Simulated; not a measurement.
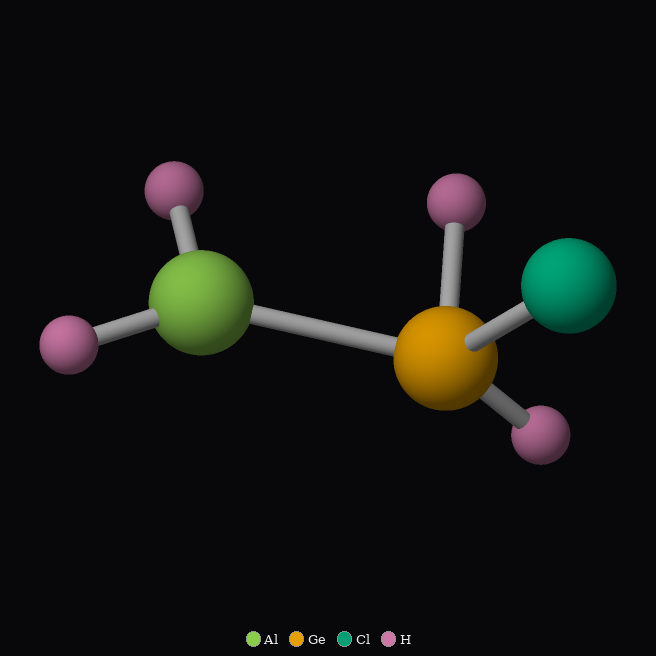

Geometry: atoms displaced at random (about 0.1 Å) from a stationary point of GFN2-xTB. Method: RKS r2SCAN-D4/def2-TZVPP.

Computed properties:

The species is AlClGeH₄ (`[AlH2][GeH2][Cl]`).
- dipole moment: 3.33 D
- dispersion correction: −3.2 kJ/mol

The r2SCAN-D4/def2-TZVPP run behind this (7 atoms in its input) took 3.4 s on 4 threads (processor not recorded). The program was a development build.
